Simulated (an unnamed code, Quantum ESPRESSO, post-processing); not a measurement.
# honeycomb CdO, layer by layer, part 5 of 8

Wanted: polarisability and band edges of honeycomb CdO, layer by layer.

Quantum ESPRESSO 7.5; plane-wave DFT, PBE, GBRV ultrasoft pseudopotentials; geometry by the unnamed code with PAW datasets.

So far. Step 7 (Band structure, 1 layer: no field): Along this path the valence top lies at Γ and the conduction bottom at Γ. Step 13 (Potential by pp.x, 2 layers): The slope in the vacuum is 0.100 eV/Å for an applied 0.10 V/Å, as it should be.

## Step 14: Band structure, 2 layers: no field

Input file n2.f0.bands.in:

```
&control
  prefix = 'n2.f0.bands'
  outdir = './out'
  pseudo_dir = './pseudo'
  calculation = 'bands'
  tefield = .true.
  dipfield = .true.
/
&system
  ibrav = 0
  nat = 4
  ntyp = 2
  ecutwfc = 40
  ecutrho = 200
  occupations = 'smearing'
  smearing = 'fd'
  degauss = 0.004
  edir = 3
  emaxpos = 0.97
  eopreg = 0.04
  eamp = 0.0
  nbnd = 22
/
&electrons
  conv_thr = 1e-07
  mixing_beta = 0.4
  electron_maxstep = 120
  mixing_mode = 'local-TF'
/
ATOMIC_SPECIES
  O   15.9990  o_pbe_v1.2.uspp.F.UPF
  Cd  112.4140  cd_pbe_v1.uspp.F.UPF
CELL_PARAMETERS angstrom
  3.73741048714923 0.00000000000000 0.00000000000000
  -1.86870524357462 3.23669242624161 -0.00000000000000
  0.00000000000000 -0.00000000000000 20.30000000000000
ATOMIC_POSITIONS crystal
  O   0.666666666667 0.333333333333 0.438316434862
  Cd  0.333333333333 0.666666666667 0.439192723742
  O   0.333333333333 0.666666666667 0.561683601320
  Cd  0.666666666667 0.333333333333 0.560807240076
K_POINTS crystal_b
4
  0.0000000000 0.0000000000 0.0000000000 12
  0.5000000000 0.0000000000 0.0000000000 12
  0.3333333333 0.3333333333 0.0000000000 12
  0.0000000000 0.0000000000 0.0000000000 1
```

Command:

```bash
> cp -r out/n2.f0.save out/n2.f0.bands.save
> cp out/n2.f0.xml out/n2.f0.bands.xml
> OMP_NUM_THREADS=1 mpirun -n 4 pw.x -nk 4 -in n2.f0.bands.in > n2.f0.bands.out
```

What it wrote:

```text
[banner, memory and clock lines left out]
Program PWSCF v.7.5 starts

          URL

     Presently no symmetry can be used with electric field

     Atomic positions and unit cell read from directory:
     ./out/n2.f0.bands.save/

     G-vector sticks info

     bravais-lattice index     =            0
     lattice parameter (alat)  =       7.0627  a.u.
     unit-cell volume          =    1657.1616 (a.u.)^3
     number of atoms/cell      =            4
     number of atomic types    =            2
     number of electrons       =        36.00
     number of Kohn-Sham states=           22
     kinetic-energy cutoff     =      40.0000  Ry
     charge density cutoff     =     200.0000  Ry
     Exchange-correlation= SLA  PW   PBE  PBE
                           (   1   4   3   4   0   0   0)

     celldm(1)=   7.062682  celldm(2)=   0.000000  celldm(3)=   0.000000
     celldm(4)=   0.000000  celldm(5)=   0.000000  celldm(6)=   0.000000

     crystal axes: (cart. coord. in units of alat)
               a(1) = (   1.000000   0.000000   0.000000 )
               a(2) = (  -0.500000   0.866025  -0.000000 )
               a(3) = (   0.000000  -0.000000   5.431568 )

     reciprocal axes: (cart. coord. in units 2 pi/alat)
               b(1) = (  1.000000  0.577350  0.000000 )
               b(2) = ( -0.000000  1.154701  0.000000 )
               b(3) = ( -0.000000  0.000000  0.184109 )

     PseudoPot. # 1 for O  read from file:
     ./pseudo/o_pbe_v1.2.uspp.F.UPF
     Pseudo is Ultrasoft + core correction, Zval =  6.0
     Generated by new atomic code, or converted to UPF format
     Using radial grid of  737 points,  5 beta functions with:
                l(1) =   0
                l(2) =   0
                l(3) =   1
                l(4) =   1
                l(5) =   2
     Q(r) pseudized with  8 coefficients,  rinner =    0.900   0.900   0.900
                                                       0.900   0.900

     PseudoPot. # 2 for Cd read from file:
     ./pseudo/cd_pbe_v1.uspp.F.UPF
     Pseudo is Ultrasoft + core correction, Zval = 12.0
     Generated by new atomic code, or converted to UPF format
     Using radial grid of  889 points,  6 beta functions with:
                l(1) =   0
                l(2) =   0
                l(3) =   1
                l(4) =   1
                l(5) =   2
                l(6) =   2
     Q(r) pseudized with  6 coefficients,  rinner =    1.000   1.000   1.000
                                                       1.000   1.000

     atomic species   valence    mass     pseudopotential
     O                 6.00    15.99900     O ( 1.00)
     Cd               12.00   112.41400     Cd( 1.00)

     No symmetry found

   Cartesian axes

     site n.     atom                  positions (alat units)
         1        O      tau(   1) = (   0.5000000   0.2886751   2.3807456  )
         2        Cd     tau(   2) = (  -0.0000000   0.5773503   2.3855052  )
         3        O      tau(   3) = (  -0.0000000   0.5773503   3.0508228  )
         4        Cd     tau(   4) = (   0.5000000   0.2886751   3.0460628  )

     number of k points=    37  Fermi-Dirac smearing, width (Ry)=  0.0040
                       cart. coord. in units 2pi/alat
        k(    1) = (   0.0000000   0.0000000   0.0000000), wk =   0.0540541
        k(    2) = (   0.0416667   0.0240563   0.0000000), wk =   0.0540541
        k(    3) = (   0.0833333   0.0481125   0.0000000), wk =   0.0540541
        k(    4) = (   0.1250000   0.0721688   0.0000000), wk =   0.0540541
        k(    5) = (   0.1666667   0.0962250   0.0000000), wk =   0.0540541
        k(    6) = (   0.2083333   0.1202813   0.0000000), wk =   0.0540541
        k(    7) = (   0.2500000   0.1443376   0.0000000), wk =   0.0540541
        k(    8) = (   0.2916667   0.1683938   0.0000000), wk =   0.0540541
        k(    9) = (   0.3333333   0.1924501   0.0000000), wk =   0.0540541
        k(   10) = (   0.3750000   0.2165064   0.0000000), wk =   0.0540541
        k(   11) = (   0.4166667   0.2405626   0.0000000), wk =   0.0540541
        k(   12) = (   0.4583333   0.2646189   0.0000000), wk =   0.0540541
        k(   13) = (   0.5000000   0.2886751   0.0000000), wk =   0.0540541
        k(   14) = (   0.4861111   0.3127314   0.0000000), wk =   0.0540541
        k(   15) = (   0.4722222   0.3367877   0.0000000), wk =   0.0540541
        k(   16) = (   0.4583333   0.3608439   0.0000000), wk =   0.0540541
        k(   17) = (   0.4444444   0.3849002   0.0000000), wk =   0.0540541
        k(   18) = (   0.4305556   0.4089564   0.0000000), wk =   0.0540541
        k(   19) = (   0.4166667   0.4330127   0.0000000), wk =   0.0540541
        k(   20) = (   0.4027778   0.4570690   0.0000000), wk =   0.0540541
        k(   21) = (   0.3888889   0.4811252   0.0000000), wk =   0.0540541
        k(   22) = (   0.3750000   0.5051815   0.0000000), wk =   0.0540541
        k(   23) = (   0.3611111   0.5292377   0.0000000), wk =   0.0540541
        k(   24) = (   0.3472222   0.5532940   0.0000000), wk =   0.0540541
        k(   25) = (   0.3333333   0.5773503   0.0000000), wk =   0.0540541
        k(   26) = (   0.3055556   0.5292377   0.0000000), wk =   0.0540541
        k(   27) = (   0.2777778   0.4811252   0.0000000), wk =   0.0540541
        k(   28) = (   0.2500000   0.4330127   0.0000000), wk =   0.0540541
        k(   29) = (   0.2222222   0.3849002   0.0000000), wk =   0.0540541
        k(   30) = (   0.1944444   0.3367877   0.0000000), wk =   0.0540541
        k(   31) = (   0.1666667   0.2886751   0.0000000), wk =   0.0540541
        k(   32) = (   0.1388889   0.2405626   0.0000000), wk =   0.0540541
        k(   33) = (   0.1111111   0.1924501   0.0000000), wk =   0.0540541
        k(   34) = (   0.0833333   0.1443376   0.0000000), wk =   0.0540541
        k(   35) = (   0.0555556   0.0962250   0.0000000), wk =   0.0540541
        k(   36) = (   0.0277778   0.0481125   0.0000000), wk =   0.0540541
        k(   37) = (   0.0000000   0.0000000   0.0000000), wk =   0.0540541

     Dense  grid:    79037 G-vectors     FFT dimensions: (  32,  32, 180)

     Smooth grid:    56657 G-vectors     FFT dimensions: (  30,  30, 160)

     Check: negative core charge=   -0.000002

     The potential is recalculated from file :
     ./out/n2.f0.bands.save/charge-density

     negative rho (up, down):  4.640E-02 0.000E+00

     Adding external electric field

     Computed dipole along edir(3) :
        Dipole                0.0000 Ry au,          0.0001 Debye
        Dipole field          0.0000 Ry au,

        Potential amp.       -0.0000 Ry
        Total length         36.8270 bohr

     Starting wfcs are   26 randomized atomic wfcs

[...]
-18.4547 -18.2842  -8.9108  -8.8497  -8.7586  -8.7038  -8.6194  -8.5132
    -8.3448  -8.0373  -8.0038  -7.8230  -4.5643  -4.4045  -3.3388  -3.1784
    -2.7462  -2.4635   1.0079   1.7868   3.6010   4.1392

          k = 0.3333 0.1925 0.0000 (  7068 PWs)   bands (ev):

   -18.4188 -18.2711  -8.8356  -8.7659  -8.6883  -8.6628  -8.6143  -8.5353
    -8.3461  -8.0352  -7.9963  -7.8156  -4.8067  -4.6526  -3.3660  -3.2758
    -2.9059  -2.4593   1.4399   2.0837   3.8493   4.4241

          k = 0.3750 0.2165 0.0000 (  7066 PWs)   bands (ev):

   -18.3864 -18.2615  -8.7633  -8.7012  -8.6753  -8.6304  -8.5409  -8.5324
    -8.3425  -8.0338  -7.9945  -7.8179  -5.0542  -4.8755  -3.5291  -3.1770
    -3.0447  -2.4627   1.8716   2.3844   4.0438   4.7387

          k = 0.4167 0.2406 0.0000 (  7070 PWs)   bands (ev):

   -18.3600 -18.2558  -8.7384  -8.6965  -8.6040  -8.5897  -8.5177  -8.4648
    -8.3356  -8.0328  -7.9989  -7.8284  -5.2567  -5.0592  -3.6561  -3.1525
    -3.0780  -2.4746   2.2839   2.6686   4.1315   4.6684

          k = 0.4583 0.2646 0.0000 (  7098 PWs)   bands (ev):

   -18.3422 -18.2534  -8.7503  -8.6801  -8.5669  -8.5503  -8.4773  -8.4185
    -8.3298  -8.0321  -8.0063  -7.8415  -5.3886  -5.1812  -3.7369  -3.2209
    -3.0042  -2.4897   2.6299   2.8921   4.1202   4.3411

          k = 0.5000 0.2887 0.0000 (  7084 PWs)   bands (ev):

   -18.3358 -18.2529  -8.7552  -8.6765  -8.5597  -8.5296  -8.4580  -8.4013
    -8.3281  -8.0318  -8.0102  -7.8475  -5.4343  -5.2240  -3.7646  -3.2443
    -2.9763  -2.4970   2.7862   2.9793   4.1248   4.1609

          k = 0.4861 0.3127 0.0000 (  7080 PWs)   bands (ev):

   -18.3352 -18.2528  -8.7542  -8.6773  -8.5644  -8.5277  -8.4646  -8.3921
    -8.3254  -8.0333  -8.0057  -7.8446  -5.4331  -5.2228  -3.7840  -3.2637
    -2.9690  -2.4949   2.8016   2.9942   4.1331   4.1675

          k = 0.4722 0.3368 0.0000 (  7084 PWs)   bands (ev):

   -18.3332 -18.2527  -8.7512  -8.6794  -8.5741  -8.5254  -8.4769  -8.3719
    -8.3184  -8.0374  -7.9920  -7.8360  -5.4294  -5.2195  -3.8404  -3.3174
    -2.9502  -2.4895   2.8469   3.0375   4.1582   4.1874

          k = 0.4583 0.3608 0.0000 (  7104 PWs)   bands (ev):

   -18.3299 -18.2525  -8.7465  -8.6825  -8.5837  -8.5260  -8.4882  -8.3489
    -8.3100  -8.0439  -7.9686  -7.8220  -5.4229  -5.2138  -3.9293  -3.3978
    -2.9251  -2.4826   2.9185   3.1058   4.2008   4.2211

          k = 0.4444 0.3849 0.0000 (  7105 PWs)   bands (ev):

   -18.3255 -18.2524  -8.7403  -8.6859  -8.5901  -8.5299  -8.4964  -8.3263
    -8.3034  -8.0518  -7.9354  -7.8031  -5.4133  -5.2060  -4.0444  -3.4981
    -2.8960  -2.4763   3.0114   3.1936   4.2617   4.2694

          k = 0.4306 0.4090 0.0000 (  7099 PWs)   bands (ev):

   -18.3200 -18.2525  -8.7332  -8.6892  -8.5916  -8.5364  -8.5010  -8.3064
    -8.3007  -8.0607  -7.8936  -7.7800  -5.3998  -5.1959  -4.1787  -3.6124
    -2.8639  -2.4727   3.1194   3.2940   4.3334   4.3420

          k = 0.4167 0.4330 0.0000 (  7113 PWs)   bands (ev):

   -18.3137 -18.2528  -8.7258  -8.6920  -8.5874  -8.5447  -8.5021  -8.3029
    -8.2907  -8.0696  -7.8457  -7.7537  -5.3818  -5.1841  -4.3251  -3.7343
    -2.8290  -2.4729   3.2356   3.3996   4.4143   4.4424

          k = 0.4028 0.4571 0.0000 (  7127 PWs)   bands (ev):

   -18.3068 -18.2536  -8.7186  -8.6941  -8.5778  -8.5532  -8.4999  -8.3099
    -8.2797  -8.0779  -7.7948  -7.7259  -5.3582  -5.1710  -4.4768  -3.8570
    -2.7917  -2.4780   3.3536   3.5029   4.5130   4.5628

          k = 0.3889 0.4811 0.0000 (  7119 PWs)   bands (ev):

   -18.2994 -18.2551  -8.7119  -8.6956  -8.5701  -8.5540  -8.4948  -8.3211
    -8.2739  -8.0849  -7.7448  -7.6983  -5.3278  -5.1580  -4.6271  -3.9733
    -2.7525  -2.4886   3.4676   3.5972   4.6293   4.7018

          k = 0.3750 0.5052 0.0000 (  7117 PWs)   bands (ev):

   -18.2918 -18.2573  -8.7062  -8.6967  -8.5756  -8.5360  -8.4879  -8.3358
    -8.2726  -8.0903  -7.6999  -7.6732  -5.2893  -5.1467  -4.7696  -4.0754
    -2.7121  -2.5050   3.5723   3.6769   4.7614   4.8551

          k = 0.3611 0.5292 0.0000 (  7115 PWs)   bands (ev):

   -18.2843 -18.2604  -8.7017  -8.6975  -8.5820  -8.5128  -8.4809  -8.3524
    -8.2743  -8.0939  -7.6639  -7.6527  -5.2418  -5.1395  -4.8979  -4.1552
    -2.6712  -2.5275   3.6626   3.7370   4.9057   5.0136

          k = 0.3472 0.5533 0.0000 (  7135 PWs)   bands (ev):

   -18.2771 -18.2648  -8.6990  -8.6980  -8.5863  -8.4904  -8.4763  -8.3682
    -8.2770  -8.0960  -7.6409  -7.6390  -5.1857  -5.1378  -5.0044  -4.2058
    -2.6307  -2.5562   3.7320   3.7714   5.0559   5.1586

          k = 0.3333 0.5774 0.0000 (  7131 PWs)   bands (ev):

   -18.2705 -18.2703  -8.6981  -8.6981  -8.5877  -8.4773  -8.4773  -8.3757
    -8.2783  -8.0966  -7.6336  -7.6334  -5.1415  -5.1414  -5.0629  -4.2230
    -2.5915  -2.5913   3.7715   3.7717   5.1804   5.2524

          k = 0.3056 0.5292 0.0000 (  7107 PWs)   bands (ev):

   -18.2861 -18.2596  -8.7014  -8.6964  -8.5841  -8.5035  -8.5029  -8.3459
    -8.2747  -8.0941  -7.6696  -7.6487  -5.2004  -5.1482  -4.9098  -4.1593
    -2.6809  -2.5198   3.6212   3.7151   4.8745   5.2415

          k = 0.2778 0.4811 0.0000 (  7105 PWs)   bands (ev):

   -18.3084 -18.2533  -8.7096  -8.6907  -8.5907  -8.5587  -8.5468  -8.3012
    -8.2816  -8.0858  -7.7594  -7.6907  -5.1832  -5.1158  -4.6679  -3.9928
    -2.7945  -2.4625   3.2415   3.4506   4.6632   5.2459

          k = 0.2500 0.4330 0.0000 (  7105 PWs)   bands (ev):

   -18.3375 -18.2527  -8.7340  -8.6845  -8.6266  -8.6256  -8.5575  -8.3268
    -8.2802  -8.0730  -7.8632  -7.7375  -5.0747  -5.0134  -4.3772  -3.7595
    -2.9268  -2.4238   2.7230   3.0582   4.4754   5.2863

          k = 0.2222 0.3849 0.0000 (  7093 PWs)   bands (ev):

   -18.3728 -18.2581  -8.7939  -8.7294  -8.6419  -8.6337  -8.5781  -8.4162
    -8.2935  -8.0615  -7.9383  -7.7718  -4.8988  -4.8359  -4.0560  -3.4869
    -3.0658  -2.4058   2.1586   2.6294   4.2229   4.8930

          k = 0.1944 0.3368 0.0000 (  7073 PWs)   bands (ev):

   -18.4130 -18.2691  -8.8694  -8.8100  -8.6471  -8.6199  -8.6018  -8.5297
    -8.3178  -8.0543  -7.9761  -7.7946  -4.6872  -4.5943  -3.7312  -3.1966
    -3.1825  -2.4071   1.5924   2.2102   3.9168   4.4911

          k = 0.1667 0.2887 0.0000 (  7075 PWs)   bands (ev):

   -18.4562 -18.2847  -8.9415  -8.8887  -8.7352  -8.6774  -8.5684  -8.5606
    -8.3281  -8.0508  -7.9966  -7.8157  -4.4897  -4.3088  -3.4691  -3.1873
    -2.9071  -2.4221   1.0446   1.8201   3.5963   4.1492

          k = 0.1389 0.2406 0.0000 (  7073 PWs)   bands (ev):

   -18.4997 -18.3033  -9.0017  -8.9583  -8.8357  -8.7958  -8.5228  -8.5162
    -8.3266  -8.0497  -8.0134  -7.8416  -4.3803  -4.0057  -3.3224  -2.9762
    -2.6349  -2.4394   0.5257   1.4676   3.2944   3.8385

          k = 0.1111 0.1925 0.0000 (  7047 PWs)   bands (ev):

   -18.5408 -18.3228  -9.0467  -9.0153  -8.9287  -8.9024  -8.4740  -8.4627
    -8.3204  -8.0502  -8.0291  -7.8738  -4.3926  -3.7188  -3.1062  -2.7193
    -2.4434  -2.3924   0.0407   1.1570   3.0322   3.5226

          k = 0.0833 0.1443 0.0000 (  7037 PWs)   bands (ev):

   -18.5764 -18.3409  -9.0768  -9.0585  -9.0059  -8.9894  -8.4291  -8.4069
    -8.3132  -8.0515  -8.0424  -7.9110  -4.4728  -3.4872  -2.8050  -2.4992
    -2.4081  -2.1961  -0.4087   0.8930   2.8214   3.2718

          k = 0.0556 0.0962 0.0000 (  7039 PWs)   bands (ev):

   -18.6040 -18.3556  -9.0944  -9.0878  -9.0631  -9.0532  -8.3948  -8.3547
    -8.3065  -8.0534  -8.0511  -7.9488  -4.5617  -3.3393  -2.4708  -2.3325
    -2.3313  -2.0510  -0.8219   0.6842   2.6679   3.0899

          k = 0.0278 0.0481 0.0000 (  7053 PWs)   bands (ev):

   -18.6215 -18.3652  -9.1047  -9.1029  -9.0983  -9.0922  -8.3747  -8.3146
    -8.3010  -8.0551  -8.0550  -7.9796  -4.6258  -3.2690  -2.2475  -2.2468
    -2.1250  -1.9633  -1.1878   0.5461   2.5748   2.9795

          k = 0.0000 0.0000 0.0000 (  7031 PWs)   bands (ev):

   -18.6275 -18.3685  -9.1101  -9.1101  -9.1053  -9.1053  -8.3684  -8.2988
    -8.2988  -8.0559  -8.0559  -7.9919  -4.6489  -3.2497  -2.2100  -2.2100
    -1.9341  -1.9341  -1.3925   0.4971   2.5436   2.9424

     XML data file, pseudopotentials, collected wavefunctions

```

Read from the output:

- dipole along the normal: 2.08e-5 e·Å
- valence top, on the run's zero: -1.934 eV
- conduction bottom, on the run's zero: -1.393 eV
- gap by band count: 0.5416 eV

Band numbers count within the set of bands kept for display. Electronic bands along the path, in eV, zero at the highest filled level of the SCF mesh; v1 is the highest filled band, c1 the lowest empty one:

```
point     v4     v3     v2     v1    c1    c2    c3    c4
    Γ  -0.28  -0.28   0.00   0.00  0.54  2.43  4.48  4.88
    M  -1.83  -1.31  -1.04  -0.56  4.72  4.91  6.06  6.10
    K  -3.13  -2.29  -0.66  -0.66  5.71  5.71  7.11  7.19
    Γ  -0.28  -0.28   0.00   0.00  0.54  2.43  4.48  4.88
```

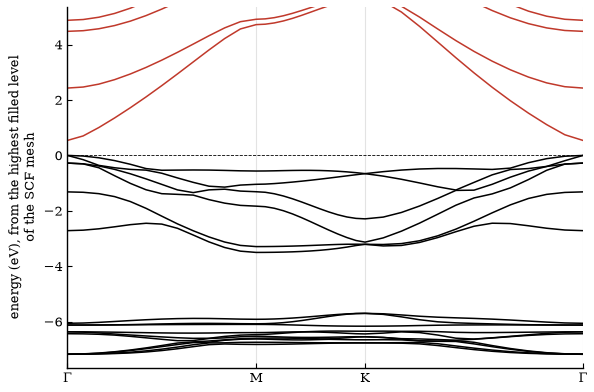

Electronic bands along the path; lines of filled and empty bands in two colours.

Along this path the valence top lies at Γ and the conduction bottom at Γ.

## Step 15: Polarisability from the dipole between 0 and 0.1 V/A, 2 layers

Read from the output:

```
change of slope in the vacuum : 0.10000 eV/Å
polarisability a cell         : 4.251 Å³
sheet polarisability 4πα/A    : 4.416 Å
```

Table of change of the potential energy, second field less first by z:

```
z (Å)  change of the potential energy, second field less first (eV)
    0                                                        -0.396
    1                                                        -0.693
    2                                                        -0.593
    3                                                        -0.493
    4                                                        -0.393
    5                                                        -0.293
    6                                                        -0.194
    7                                                        -0.100
    8                                                       -0.0344
    9                                                       -0.0188
   10                                                      -0.00413
   11                                                        0.0161
   12                                                        0.0270
   13                                                        0.0767
   14                                                         0.167
   15                                                         0.265
   16                                                         0.365
   17                                                         0.465
   18                                                         0.565
   19                                                         0.665
   20                                                         0.161
```

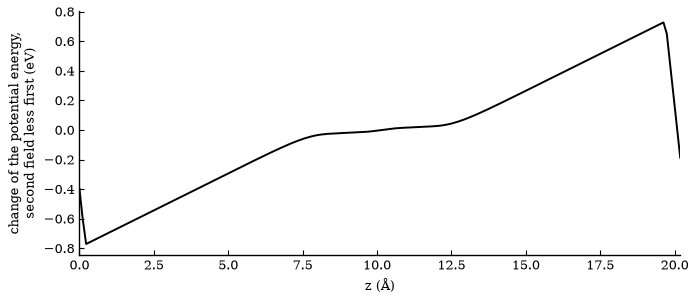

Change of the potential energy, second field less first against z.

[end of part 5 of 8]

[Logs are printed without paths, hosts, clocks, repeated set-up lines and the standing remarks that a program may print on its own settings, such as how far it seeks lower states.]

[Hosts, paths, dates, database ids (printed as entryN), source tags and the programs' standing remarks are cut or masked in the printed files.]

[Maps of the electrostatic potential energy from the unnamed code leave out the sawtooth potential of an applied field or a dipole correction, so their vacuum need not be flat; planar profiles and work functions include it.]
